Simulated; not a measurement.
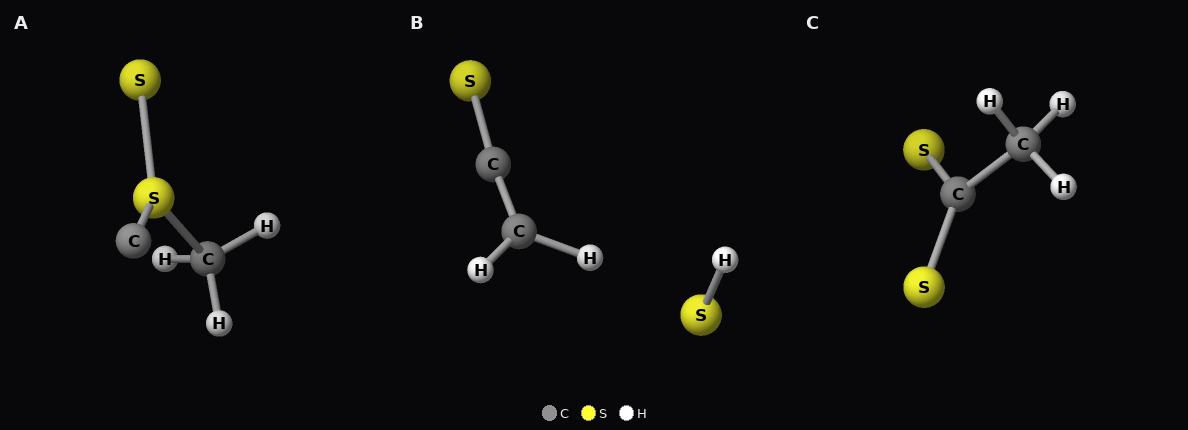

3 stationary structures of one formula. State: charge −1, singlet. Geometries: PBE-D4/def2-SVPD. Electronic energies: PBE-D4/def2-SVPD, without zero-point energy. No frequency run is at hand to confirm each as a minimum. Each is one conformer, not always the lowest.

**Rank them by energy, lowest first.**

C is lowest (Cs); B lies 1.477 eV above it (C1), A lies 4.768 eV above it (Cs).

Cost: 3 timed runs behind this (inputs of 7 atoms) took 19 to 45 s of wall time each, on 2 threads of Arm Neoverse V1. The hosts were shared with other jobs. The program was a development build.
